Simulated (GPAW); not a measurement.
# Charge redistribution in V₃Pt

V₃Pt (space group Pm3̄m, No. 221); a = 3.837 Å. The map shows the electron density less that of free, spherical, neutral atoms set at the same places, in a plane through a Pt atom and its nearest V neighbour. It comes from a PBE density from GPAW (a 450 eV cutoff and 6 × 6 × 6 k-points). The cell and the atoms were relaxed with PBE first. The run is spin-polarised and started ferromagnetic. Red marks more electrons than in the free atoms, blue fewer; grey discs hide the 0.65 Å about each nucleus in or near the plane. Values under −0.09 e/Å³, found near nuclei, share the last colour.

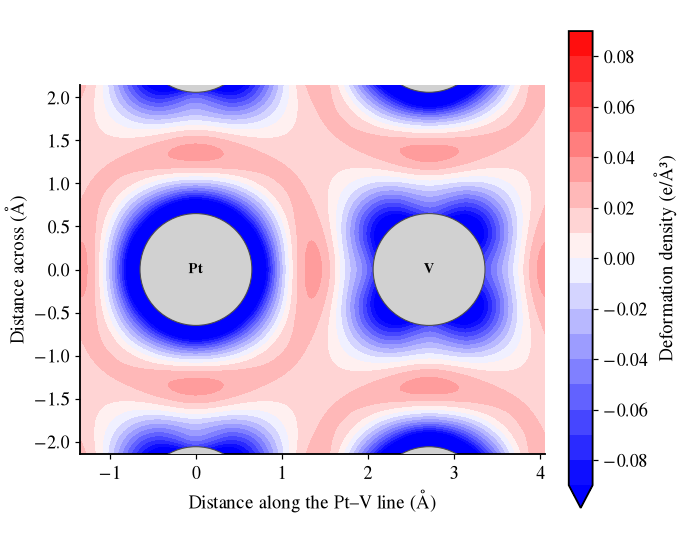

Pt and V are 2.71 Å apart, and the deformation density between them is highest about halfway, at 0.041 e/Å³. There is no strong ridge between the nuclei, as is usual for metals, whose bonding electrons are spread over the whole crystal. In the whole cell, more than half an ångström from the nuclei, the deformation density runs from −0.227 to 0.108 e/Å³. The structure is taken as given: this run doesn't tell whether it is the form that the compound takes at room conditions.

Unless a measurement is named, the values are calculated.

Cost of the run (GPAW, SCF and density, PBE, spin-polarised, V3Pt, 4 atoms, k-mesh 6×6×6, cutoff 450 eV): 34 s of wall time on 4 MPI ranks of Arm Neoverse N1, shared host.
